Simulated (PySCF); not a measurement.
# Polarizability calculation of GeClF

- system: GeClF, SMILES [F][Ge][Cl]
- method: BP86/ANO-RCC-VDZ, RKS, sfX2C (PySCF 2.14.0)

The run did not end well. The geometry comes from this level: PBE0-D4/def2-TZVP.

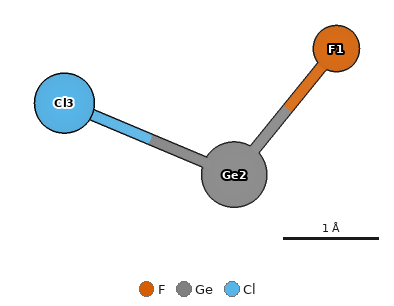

*The structure (ball-and-stick view, seen at a tilt; atoms are numbered from 1 in the order of the input). Sticks mark near contacts.*

Bond lengths as drawn: Cl–Ge 2.18 Å and F–Ge 1.75 Å.

### The input (calc.py)
```python
import numpy
from pyscf import gto, dft
from pyscf.prop.polarizability import rks

system = gto.M(
    atom=[
    ('F', (0.110400, 1.418700, 0.206200)),
    ('Ge', (-0.762800, 0.035600, -0.410300)),
    ('Cl', (0.641600, -1.519100, 0.191000)),
],
    basis='ano-rcc-vdz',
    max_memory=1860,
    verbose=3,
    charge=0,
)

mf = dft.RKS(system, xc='bp86')
mf = mf.x2c()
mf.grids.level = 4
mf.conv_tol = 1e-10
mf.kernel()
if not mf.converged:
    mf = mf.newton().run(mf.mo_coeff, mf.mo_occ)

etot = mf.e_tot
print('E = %.10f Eh' % etot)
pol = rks.Polarizability(mf)
alpha = pol.polarizability()
print('isotropic polarizability %.4f bohr^3' % (numpy.trace(alpha) / 3))
alpha_w = pol.polarizability_with_freq(freq=0.0774)
```

Command:
```bash
OMP_NUM_THREADS=1 python calc.py
```

### The program's output
```
converged SCF energy = -2660.82108606522
E = -2660.8210860652 Eh
isotropic polarizability 35.0903 bohr^3
```

### Outcome

```csv
quantity,value
outcome,stopped at the time limit
basis functions,44
hardware,"1 thread of Intel Xeon @ 2.50GHz (Skylake/Cascade Lake), 189 GiB of memory available, shared host"
wall time,2.5 min
peak memory,0.29 GiB
```

The run was cut off by its time limit, so the output is incomplete.
